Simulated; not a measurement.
# Current across vacuum gaps: Ta(100) / 4.75 Å vacuum / Ta(100) and others

The current across several gaps between the same faces, first Ta(100) / 4.75 Å vacuum / Ta(100).

Calculated with an electronic-structure code; plane-wave DFT, PBEsol, PAW files; density and current solved under bias between two reservoirs (Landauer), atoms on ideal sites; PAW set soft_1.

**1. The structure**

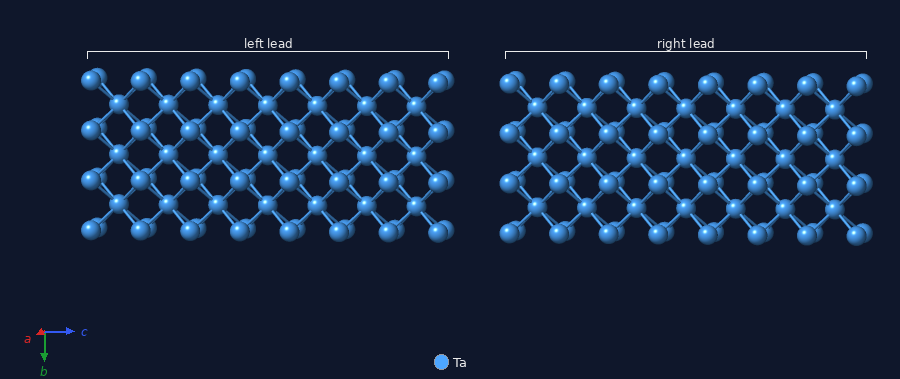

The starting structure, seen from the side, with the c axis across the page (tantalum blue). 1×3×1 cells are drawn. Some periodic images of atoms are drawn too.

The cell holds 30 atoms: 30 Ta. Cell: a = 3.303 Å, b = 3.303 Å, c = 64.986 Å, α = 90.0°, β = 90.0°, γ = 90.0°. It derives from Ta. Regions: left lead, 15 atoms (15 Ta); right lead, 15 atoms (15 Ta). Vacuum lies along c.

**2. Gap of 4.75 Å**

The density is solved on a 6×6 mesh with one point along the slab's normal, since vacuum closes the cell; the transmission takes a finer 14×14 mesh, because tunnelling weighs small parts of the zone. The current is taken at 300 K, and the energy step of 0.036 eV resolves that Fermi function; the density is filled with the wider smearing of 0.1 eV, which the coarser mesh needs. The outer part of each lead acts as a reservoir.

input.yaml reads:

```yaml
crystal:
  lattice:
    - [3.30256, 0.0, 0.0]
    - [0.0, 3.30256, 0.0]
    - [0.0, 0.0, 64.98584]
  atoms:
    - { symbol: Ta, position: [0.0, 0.0, 0.1077157732] }
    - { symbol: Ta, position: [0.5, 0.5, 0.1331256163] }
    - { symbol: Ta, position: [0.0, 0.0, 0.1585354594] }
    - { symbol: Ta, position: [0.5, 0.5, 0.1839453025] }
    - { symbol: Ta, position: [0.0, 0.0, 0.2093551457] }
    - { symbol: Ta, position: [0.5, 0.5, 0.2347649888] }
    - { symbol: Ta, position: [0.0, 0.0, 0.2601748319] }
    - { symbol: Ta, position: [0.5, 0.5, 0.2855846751] }
    - { symbol: Ta, position: [0.0, 0.0, 0.3109945182] }
    - { symbol: Ta, position: [0.5, 0.5, 0.3364043613] }
    - { symbol: Ta, position: [0.0, 0.0, 0.3618142044] }
    - { symbol: Ta, position: [0.5, 0.5, 0.3872240476] }
    - { symbol: Ta, position: [0.0, 0.0, 0.4126338907] }
    - { symbol: Ta, position: [0.5, 0.5, 0.4380437338] }
    - { symbol: Ta, position: [0.0, 0.0, 0.463453577] }
    - { symbol: Ta, position: [0.0, 0.0, 0.536546423] }
    - { symbol: Ta, position: [0.5, 0.5, 0.5619562662] }
    - { symbol: Ta, position: [0.0, 0.0, 0.5873661093] }
    - { symbol: Ta, position: [0.5, 0.5, 0.6127759524] }
    - { symbol: Ta, position: [0.0, 0.0, 0.6381857956] }
    - { symbol: Ta, position: [0.5, 0.5, 0.6635956387] }
    - { symbol: Ta, position: [0.0, 0.0, 0.6890054818] }
    - { symbol: Ta, position: [0.5, 0.5, 0.7144153249] }
    - { symbol: Ta, position: [0.0, 0.0, 0.7398251681] }
    - { symbol: Ta, position: [0.5, 0.5, 0.7652350112] }
    - { symbol: Ta, position: [0.0, 0.0, 0.7906448543] }
    - { symbol: Ta, position: [0.5, 0.5, 0.8160546975] }
    - { symbol: Ta, position: [0.0, 0.0, 0.8414645406] }
    - { symbol: Ta, position: [0.5, 0.5, 0.8668743837] }
    - { symbol: Ta, position: [0.0, 0.0, 0.8922842268] }
kpoints:
  mp_grid: { grid: [6, 6, 1] }
hamiltonian:
  xc: pbesol
  pseudopotentials: { kind: paw, paw: { folder: soft_1 }, xc_functional: pbe }
scf:
  occupations: { method: fermi_dirac, width: 0.1 }
  max_iter: 80
output:
  current_voltage:
    leads: [[6, 8], [21, 23]]
    bias: [0.6]
    kmesh: [14, 14]
    de: 0.036
    electrode_ends: [14, 15]
  write_potential: true
  write_density: true
  volumetric_format: npy
  elf: true
```

Launch:

```console
> dft run input.yaml --threads 4 --pin off --max-ram 15360MiB --backend cpu --events-out ev --progress --plain --runs-dir out
```

Numbers of over 12 decimals in the logs are rounded to 6 here.

The program printed:

```text
Engine: dft, aarch64-unknown-linux-gnu
Pseudopotentials: kind: paw
Pseudopotential: Ta, paw, valence charge 13, recommended cutoff 420 eV (normal), soft_1/Ta.paw
Functional definition: PBEsol
  exchange = pbesol_x
  correlation = pbesol_c
Crystal: 30 atoms, lattice volume = 708.794 Å³
Basis set: ecut = 420 eV, 13985 PW (Γ)
Bands: 234, of which v1, the nominal top of the filled ones, is band 195 counted from 1 (194 counted from 0)
Symmetry: 16 space group operations
Space group: P4/mmm (ITA 123), of the structure as read, at distance tolerance 8.9e-5 Å
k-points: 10 of 36
Non-local potential: Ta, projectors of the file, l = 0: 3, l = 1: 2, l = 2: 2, l = 3: 1
PAW form: soft (Blöchl's): semilocal exchange-correlation on the pseudo side does not see the compensation charge
PAW frozen core: Ta, regenerated for the run's functional, and the local potential with it (the file was generated under x = pbe(κ = 0.804, μ = 0.219515), c = pbe(β = 0.066725))
PAW one-centre angular grid: Ta, 590 points (default); XC on 64 Gauss nodes
Initial density: superposition of atomic densities (neutral atoms: chi_scale 0, normalization atom)
Initial wavefunctions: pseudopotential atomic-orbital guess
Functional: x = pbesol(κ = 0.804, μ = 0.123457), c = pbesol(β = 0.046)
SCF iter   1: F=—  HF=-294232.949184 eV  |F-HF|=—  |Δ(HF+E_count)|=         —  Δρ=5.37e-2  dr2=7.80e2  ethr=3.10e-3  ⟨swp⟩=8.2  Hψ=10215  notcnv=0  defer=30
preconditioner: auto → LDOS  [metal: Δε(μ)=0.011 eV  Ē_g=4.447 eV  σ=0.100 eV  W_gap=0.03  n_scr=182 (ndim 8)  ℏωp=17.1 eV  f_vac=0.183  D(μ)=28.52/eV (n_scr^D=230)  β→1.0]
SCF iter   2: F=—  HF=-294232.626278 eV  |F-HF|=—  |Δ(HF+E_count)|=   3.23e-1  Δρ=6.83e-2  dr2=1.99e3  ethr=3.10e-3  ⟨swp⟩=13.2  Hψ=16237  notcnv=0  defer=73  recentre
SCF iter   3: F=—  HF=-294219.949595 eV  |F-HF|=—  |Δ(HF+E_count)|=    1.27e1  Δρ=3.18e-2  dr2=3.29e2  ethr=3.10e-3  ⟨swp⟩=10.5  Hψ=9652  notcnv=0  defer=32
SCF iter   4: F=—  HF=-294214.908291 eV  |F-HF|=—  |Δ(HF+E_count)|=    5.04e0  Δρ=6.26e-3  dr2=2.53e1  ethr=3.10e-3  ⟨swp⟩=6.3  Hψ=5235  notcnv=0  defer=54
SCF iter   5: F=—  HF=-294214.589258 eV  |F-HF|=—  |Δ(HF+E_count)|=   3.19e-1  Δρ=3.95e-3  dr2=7.69e0  ethr=3.10e-3  ⟨swp⟩=2.3  Hψ=2665  notcnv=0  defer=45
SCF iter   6: F=—  HF=-294214.439932 eV  |F-HF|=—  |Δ(HF+E_count)|=   1.49e-1  Δρ=1.24e-3  dr2=4.79e-1  ethr=1.97e-3  ⟨swp⟩=4.0  Hψ=3565  notcnv=0  defer=44
SCF iter   7: F=—  HF=-294214.435508 eV  |F-HF|=—  |Δ(HF+E_count)|=   4.42e-3  Δρ=9.44e-4  dr2=3.43e-1  ethr=1.23e-4  ⟨swp⟩=4.3  Hψ=4093  notcnv=0  defer=36
SCF iter   8: F=—  HF=-294214.429212 eV  |F-HF|=—  |Δ(HF+E_count)|=   6.30e-3  Δρ=2.59e-4  dr2=2.08e-2  ethr=8.79e-5  ⟨swp⟩=2.2  Hψ=2555  notcnv=0  defer=34
SCF iter   9: F=—  HF=-294214.428795 eV  |F-HF|=—  |Δ(HF+E_count)|=   4.17e-4  Δρ=8.35e-5  dr2=6.31e-3  ethr=5.34e-6  ⟨swp⟩=2.1  Hψ=2877  notcnv=0  defer=34
SCF iter  10: F=—  HF=-294214.428875 eV  |F-HF|=—  |Δ(HF+E_count)|=   8.05e-5  Δρ=4.38e-5  dr2=2.11e-4  ethr=1.62e-6  ⟨swp⟩=2.2  Hψ=2826  notcnv=0  defer=34
SCF iter  11: F=—  HF=-294214.428882 eV  |F-HF|=—  |Δ(HF+E_count)|=   6.30e-6  Δρ=9.39e-6  dr2=2.74e-5  ethr=5.41e-8  ⟨swp⟩=2.0  Hψ=3882  notcnv=0  defer=34
SCF iter  12: F=—  HF=-294214.429306 eV  |F-HF|=—  |Δ(HF+E_count)|=   4.25e-4  Δρ=6.12e-6  dr2=6.62e-6  ethr=7.02e-9  ⟨swp⟩=2.2  Hψ=2605  notcnv=0  defer=34
SCF iter  13: F=—  HF=-294214.429306 eV  |F-HF|=—  |Δ(HF+E_count)|=   1.12e-7  Δρ=1.61e-6  dr2=3.13e-7  ethr=1.70e-9  ⟨swp⟩=1.6  Hψ=2560  notcnv=0  defer=34
SCF iter  14: F=-294214.429306 eV  HF=-294214.429306 eV  |F-HF|=1.98e-9  |Δ(HF+E_count)|=   7.92e-9  Δρ=2.96e-7  dr2=3.87e-9  ethr=2.56e-11  ⟨swp⟩=24.0  Hψ=9043  notcnv=0
SCF 1 converged in 14 iterations: F = -294214.429306 eV  dr2 = 3.87e-9
  greatest PAW one-centre occupation: 0.999 electrons in one spin orbital (limit 2), on the Ta atom at site 28 (counted from 0), in its partial waves of l = 0
bias +0 V, iteration  1: dr2 4.01e-1 eV, mean Fermi level 13.1948 eV
bias +0 V, iteration  2: dr2 3.28e-3 eV, mean Fermi level 13.1942 eV
bias +0 V, iteration  3: dr2 4.27e-4 eV, mean Fermi level 13.1948 eV
bias +0 V, iteration  4: dr2 1.84e-5 eV, mean Fermi level 13.1947 eV
bias +0 V, iteration  5: dr2 1.74e-6 eV, mean Fermi level 13.1948 eV
bias +0 V, iteration  6: dr2 3.27e-7 eV, mean Fermi level 13.1948 eV
bias +0 V, iteration  7: dr2 6.85e-9 eV, mean Fermi level 13.1948 eV
bias +0.6 V, iteration  1: dr2 1.77e3 eV, mean Fermi level 13.2368 eV
bias +0.6 V, iteration  2: dr2 1.84e2 eV, mean Fermi level 13.1938 eV
bias +0.6 V, iteration  3: dr2 6.06e0 eV, mean Fermi level 13.1936 eV
bias +0.6 V, iteration  4: dr2 5.05e-2 eV, mean Fermi level 13.1916 eV
bias +0.6 V, iteration  5: dr2 5.00e-3 eV, mean Fermi level 13.1911 eV
bias +0.6 V, iteration  6: dr2 1.23e-3 eV, mean Fermi level 13.1908 eV
bias +0.6 V, iteration  7: dr2 1.05e-4 eV, mean Fermi level 13.1906 eV
bias +0.6 V, iteration  8: dr2 3.08e-6 eV, mean Fermi level 13.1905 eV
bias +0.6 V, iteration  9: dr2 2.33e-6 eV, mean Fermi level 13.1905 eV
bias +0.6 V, iteration 10: dr2 1.33e-7 eV, mean Fermi level 13.1905 eV
bias +0.6 V, iteration 11: dr2 1.57e-8 eV, mean Fermi level 13.1904 eV
transmission: 144 of 1440 steps passed
transmission: 290 of 1440 steps passed
[...]
transmission: 1512 of 1512 steps passed
WARN: The output density's exchange-correlation potential varies sharply where the density is thin. Do not read a vacuum level from v_tot or v_xc, or from such a field of the output density. On a cell that repeats whose density bears no net charge and no dipole along the vacuum's axis use v_es (v_loc + v_h of the components); under efield.dipole_correction with no amplitude use v_es + v_field, which holds any externa [...]
SCF converged after 14 iterations
Free energy (F): -294214.429306 eV
Harris-Foulkes:  -294214.429306 eV  (|F-HF|=1.98e-9)
Internal energy: -294213.120478 eV  (E = F + TS)
E sigma→0 (E₀):  -294213.774892 eV
Entropy (-TS):   -1.308828 eV (-43.628 meV/atom)
Fermi energy:    13.188207 eV
--- Per-component energies (eV) ---
  E_band       = -5259.694190
  E_kinetic    = 11776.901482
  E_local      = -418213.019445  (includes V_loc(G=0)·N_el)
  E_nonlocal   = -261.449306
  E_hartree    = 205783.583755
  E_xc         = -9547.919178
  E_vxc        = -6982.765259  (∫ρ·V_xc dr)
  E_paw        = -245436.518508  (= ΣΔE_a)
  E_vpaw       = -3146.555569  (= ΣTr[D̂ρ^β])
  E_aug_tail   = 0.003007  (compensation charges beyond the density's cutoff)
  E_ewald      = 161678.886329
  E_core_change = 6.411384  (= ΣΔE_core)
  E_smearing   = -1.308828  (= −TS)
  E_closure    = 0.000000  (closes the sum)
  Σ components = -294214.429306   (vs F -294214.429306, Δ=0.00e0)
--- Band table (eV; the first three rows and the last of 10) ---
  k-point 0: bands = [... 191 lower, 13.9137, 13.9137, 13.9297, 13.9297, 13.9316, 13.9316, 13.9452, 13.9452, ... 35 higher]
  k-point 1: bands = [... 191 lower, 13.5243, 13.5258, 13.5270, 13.6247, 13.6605, 13.7850, 13.7985, 13.8633, ... 35 higher]
  k-point 2: bands = [... 191 lower, 13.2294, 13.2898, 13.2903, 13.3870, 13.4152, 13.4490, 13.4507, 13.4629, ... 35 higher]
  k-point 9: bands = [... 191 lower, 13.1579, 13.1717, 13.1717, 13.6700, 13.6700, 13.6865, 13.6865, 14.1821, ... 35 higher]
--- Current–voltage curve ---
  leads      : [6, 8] from 7.00 to 30.12 and [21, 23] from 34.87 to 57.99 Å, reservoirs outside 21.71 and 43.27
  electrodes : end at 30.12 and 34.87 Å
  density    : 354 bands, filled at a thermal energy of 1.000e-1 eV; current at 300 K
  bias (V)   current (A)   every other point   every other energy   edges, levels   drop (V)   electrons moved   misfit (meV)   iterations
        +0      0.0000e0            0.0000e0             0.0000e0        0.0000e0     +0.000            0.00e0           75.5   7
      +0.6     9.9330e-6           8.3006e-6            9.8734e-6       7.7035e-8     +0.556           5.60e-3           87.4   11
  At 0 V the conductance is 2.2147e-5 S, 2.0306e14 S/m².
```

It took 15 min on 4 threads of Arm Neoverse V1, shared host; peak memory 7.2 GiB.

This step gave:

```yaml
free_energy: -294214.4293 eV
energy_at_zero_smearing: -294213.7749 eV
fermi_energy: 13.19 eV
conductance_at_0_v: 2.03e14 S/m²
conductance_at_0_v_per_cell: 0.2858 G₀
current_at_0p6_v: 9.93e-6 A
voltage_drop_at_0p6_v: 0.5560 V
cell_area: 10.91 Å²
i_v_at_the_lowest_positive_bias_per_cell: 0.2137 G₀
```

Cell area 10.907 Å². The current through one cell, I by bias:

| bias (V) | current through one cell, I (μA) |
| --- | --- |
| 0.000 | 0 |
| 0.600 | 9.93 |

Curves for up to five of the biases; the window between the two Fermi levels is ±V/2. Table of transmission per spin, zone mean by energy, zero at the mean Fermi level; read off at these points:

| energy (eV) | 0 V | 0.6 V |
| --- | --- | --- |
| -0.576 | - | 0.109 |
| -0.504 | - | 0.105 |
| -0.396 | - | 0.145 |
| -0.324 | - | 0.153 |
| -0.216 | 0.197 | 0.148 |
| -0.144 | 0.235 | 0.133 |
| -0.036 | 0.279 | 0.179 |
| 0.000 | 0.288 | 0.196 |
| 0.036 | 0.278 | 0.192 |
| 0.144 | 0.326 | 0.297 |
| 0.216 | 0.429 | 0.329 |
| 0.324 | - | 0.291 |
| 0.396 | - | 0.218 |
| 0.504 | - | 0.161 |
| 0.576 | - | 0.177 |

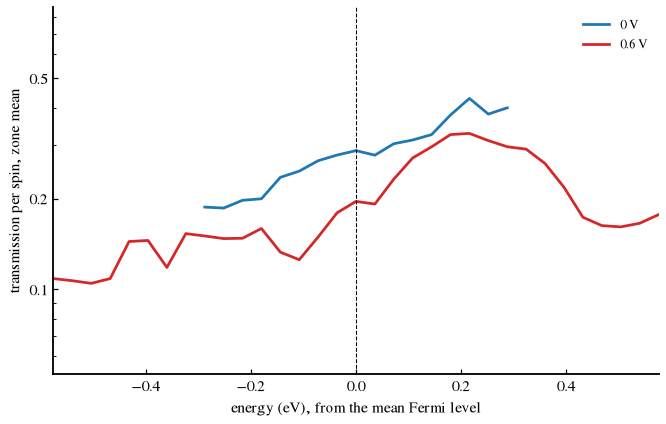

Transmission per spin, zone mean, plotted against energy.

Open channels of the leads at 0 V, zone mean against energy, zero at the Fermi level:

| energy (eV) | channels left | channels right |
| --- | --- | --- |
| -0.288 | 3.24 | 3.24 |
| -0.252 | 3.24 | 3.24 |
| -0.216 | 3.08 | 3.08 |
| -0.180 | 2.99 | 2.99 |
| -0.144 | 2.87 | 2.87 |
| -0.108 | 2.77 | 2.77 |
| -0.072 | 2.48 | 2.48 |
| -0.036 | 2.48 | 2.48 |
| 0.000 | 2.44 | 2.44 |
| 0.036 | 2.34 | 2.34 |
| 0.072 | 2.32 | 2.32 |
| 0.108 | 2.30 | 2.30 |
| 0.144 | 2.26 | 2.26 |
| 0.180 | 2.26 | 2.26 |
| 0.216 | 2.22 | 2.22 |
| 0.252 | 2.22 | 2.22 |
| 0.288 | 2.10 | 2.10 |

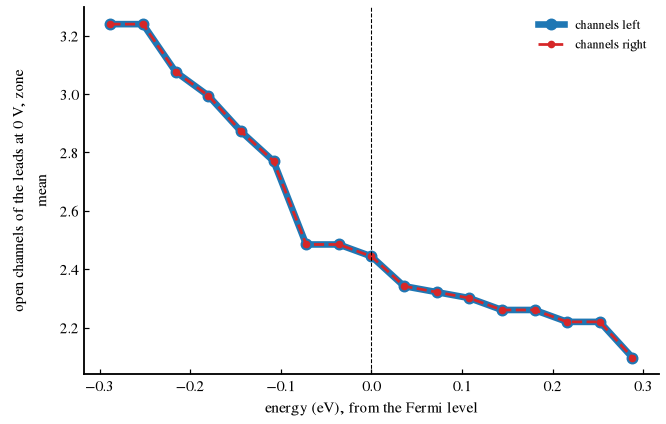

Open channels of the leads at 0 V, zone mean against energy.

Hartree potential energy less that at 0 V, planar mean, 0.6 V against z:

| z (Å) | Hartree potential energy less that at 0 V, planar mean, 0.6 V (eV) |
| --- | --- |
| 0 | -0.00493 |
| 5 | 0.291 |
| 10 | 0.296 |
| 15 | 0.293 |
| 20 | 0.277 |
| 25 | 0.279 |
| 30 | 0.222 |
| 35 | -0.188 |
| 40 | -0.298 |
| 45 | -0.293 |
| 50 | -0.303 |
| 55 | -0.305 |
| 60 | -0.300 |

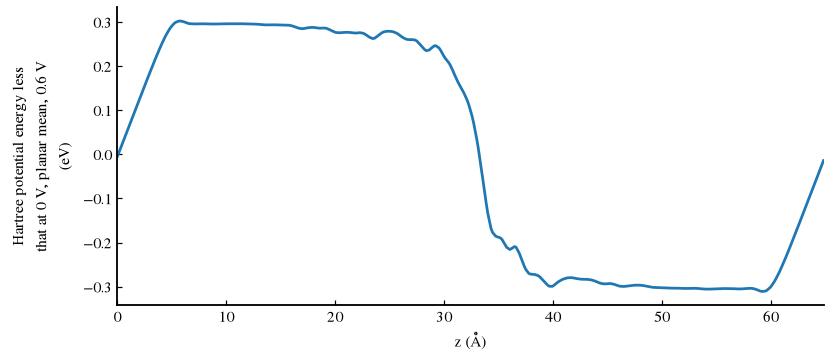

Hartree potential energy less that at 0 V, planar mean, 0.6 V, plotted against z.

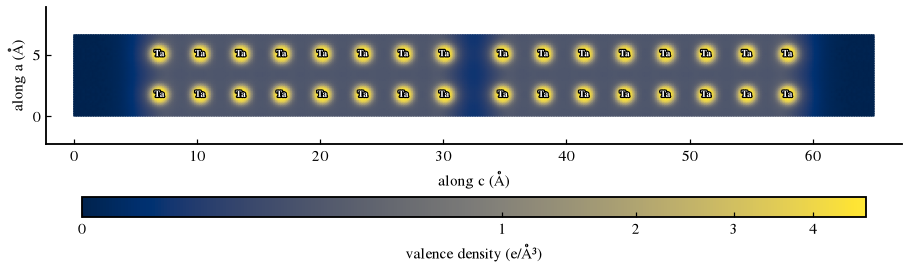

Valence density in the ca plane at fractional y = 0.000, with atoms of Ta within 0.2 Å of it. It is the smooth field of the valence electrons, not physical close to the nuclei. The map starts off the cell's origin, so that atoms lie inside it. The colour scale is stretched toward low values.

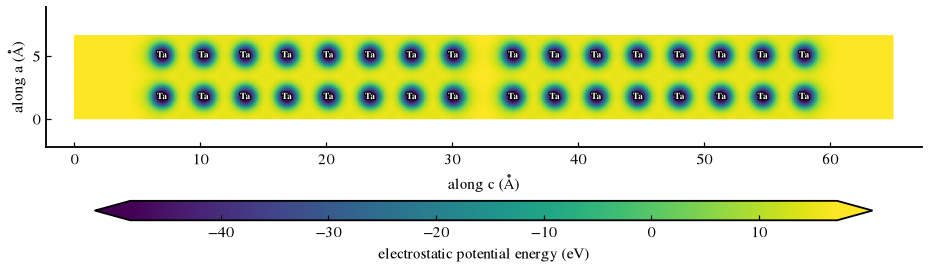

Electrostatic potential energy in the ca plane at fractional y = 0.000, with atoms of Ta within 0.2 Å of it. With pseudopotentials it is smooth inside the atoms' cores, unlike the true potential. The map starts off the cell's origin, so that atoms lie inside it.

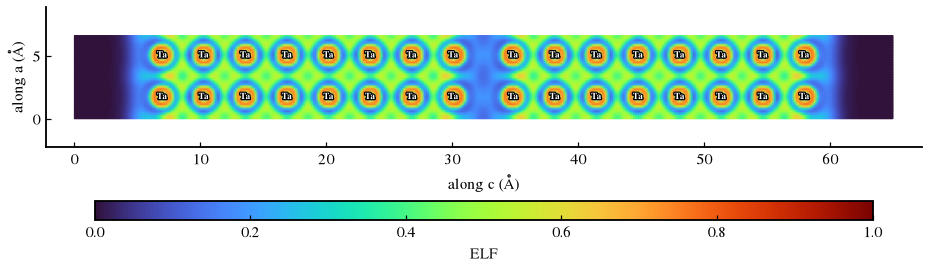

ELF in the ca plane at fractional y = 0.000, with atoms of Ta within 0.2 Å of it. It is the smooth field of the valence electrons, not physical close to the nuclei. The map starts off the cell's origin, so that atoms lie inside it.

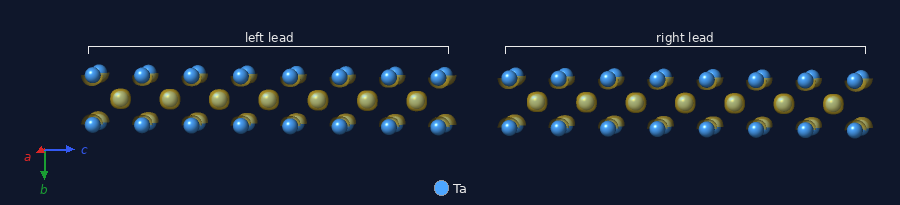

Surface of ELF = 0.69.

I/V at 0.6 V is 0.2137 G0 per cell. The conductance at 0 V is 1.3 times that: the 0 V transmission averaged over ±0.3 eV is 0.29; the step from there to 0.21 is the change of the transmission under bias.

By hand: at 0.6 V the transmission averages 0.214 per spin between −V/2 and V/2, so I ≈ G0 T V = 7.748×10⁻⁵ S × 0.214 × 0.6 V = 1.0e-5 A, against 9.9e-6 A from the program's sum.

(Continued in part 2 of 2.)

[Logs are printed without paths, hosts, clocks, repeated set-up lines and the standing remarks that a program may print on its own settings, such as how far it seeks lower states.]

[Hosts, paths, dates, database ids (printed as entryN), source tags and the programs' standing remarks are cut or masked in the printed files.]
